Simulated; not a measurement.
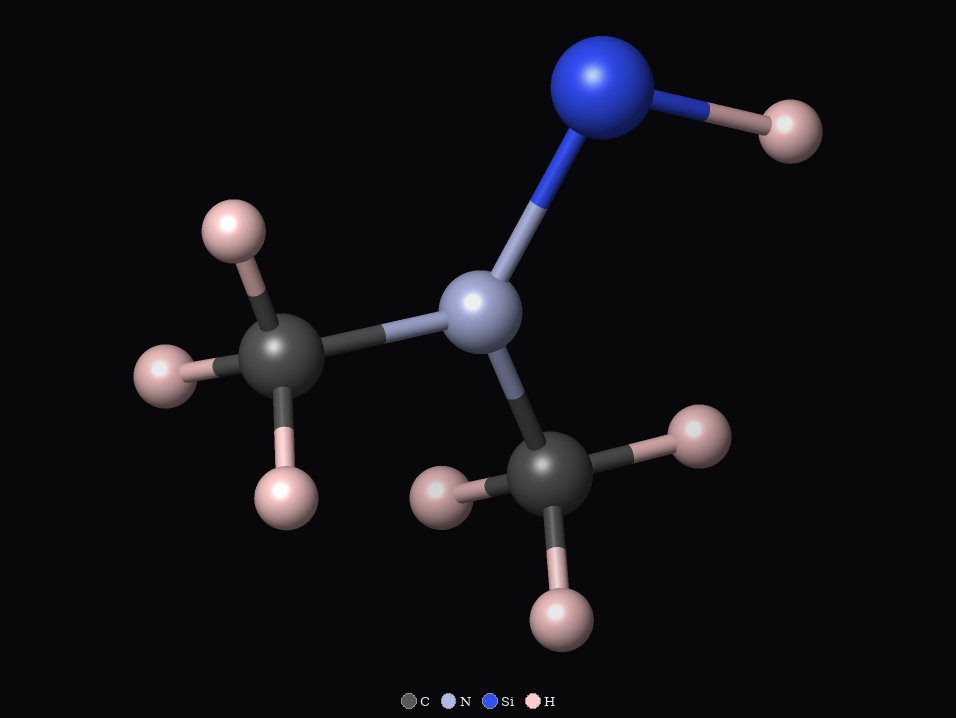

Starting geometry of the run.

The calculation was set up as follows.

```yaml
crystal:
  periodic: [false, false, false]
  atoms:
    - {symbol: C, position_ang: [-0.415510, 1.269384, -0.336511]}
    - {symbol: N, position_ang: [-0.117325, -0.149471, -0.341560]}
    - {symbol: C, position_ang: [0.522364, -0.574233, 0.885062]}
    - {symbol: Si, position_ang: [-0.528985, -1.098065, -1.706576]}
    - {symbol: H, position_ang: [-0.896742, 1.555690, -1.272921]}
    - {symbol: H, position_ang: [0.500100, 1.861441, -0.219888]}
    - {symbol: H, position_ang: [-1.085994, 1.525612, 0.492510]}
    - {symbol: H, position_ang: [1.462799, -0.031224, 1.041133]}
    - {symbol: H, position_ang: [0.733650, -1.640785, 0.847247]}
    - {symbol: H, position_ang: [-0.121100, -0.370167, 1.749908]}
    - {symbol: H, position_ang: [0.012045, -2.405283, -1.117705]}
basis:
  gaussian: {orbitals: "6-31G*"}
hamiltonian: {xc: {name: PBE}}
md: {timestep: 1 fs, n_steps: 50, ensemble: nvt_langevin, temperature: 500, initial_velocities: maxwell_boltzmann, friction: 0.01, seed: 287}
```

It was started with:

```sh
dft run in.yaml --threads 4 --pin off --events-out ev --progress --plain --max-ram 10444MiB
```

Output (its end):

```
mean field -11544.88289667 eV, -424.2666210499 hartree, gradient 1.1e-5 eV, S^2 0.000000; 1 other end points of the search recorded, 0 dependent functions left out
the calculation of the forces begins
reference -11544.88292528 eV, -424.2666221013 hartree; 20, 20 occupied and 58, 58 virtual orbitals, 1028 factors
md step    50: t =    50.00 fs  T =   363.2 K  F+E_penalty+E_count = -11544.88289667 eV  E_kin = 0.516389 eV  (49 SCF iters)
Total energy: -11544.88292528 eV, -424.2666221013 hartree
Atom 0 at    -0.074013     1.252358    -0.386272 Å, force     0.745213     2.191347     0.276443 eV/Å
Atom 1 at     0.072693    -0.187347    -0.263473 Å, force    -1.160589     0.549503    -0.844454 eV/Å
Atom 2 at     0.475822    -0.575454     1.041589 Å, force     1.964759     0.094159     1.294630 eV/Å
Atom 3 at    -0.409603    -1.081089    -1.654136 Å, force    -0.530326     0.830516    -1.285157 eV/Å
Atom 4 at    -0.703609     1.588636    -1.278483 Å, force     0.464154    -0.633110     1.006729 eV/Å
Atom 5 at     0.952655     1.834155    -0.525532 Å, force    -1.450874    -1.159829     0.365586 eV/Å
Atom 6 at    -0.505367     1.618604     0.604064 Å, force     0.132169     0.113893    -1.070391 eV/Å
Atom 7 at     1.542703    -0.238411     1.117947 Å, force    -0.236150     0.197225     0.580264 eV/Å
Atom 8 at     0.595669    -1.663482     1.130338 Å, force    -0.640964    -0.146227     0.082881 eV/Å
Atom 9 at    -0.090042    -0.097401     1.923687 Å, force     0.319763    -0.637260    -1.156364 eV/Å
Atom 10 at     0.071882    -2.381885    -1.204385 Å, force     0.392847    -1.400218     0.749832 eV/Å
Dipole moment:     0.152310     0.180442     0.480198 e Å
```

Self-consistency was reached.

Time and hardware: the run behind this (11 atoms in its input) took 33 s of wall time on 4 threads of Arm Neoverse V2. The host was shared, and the program was a development build.
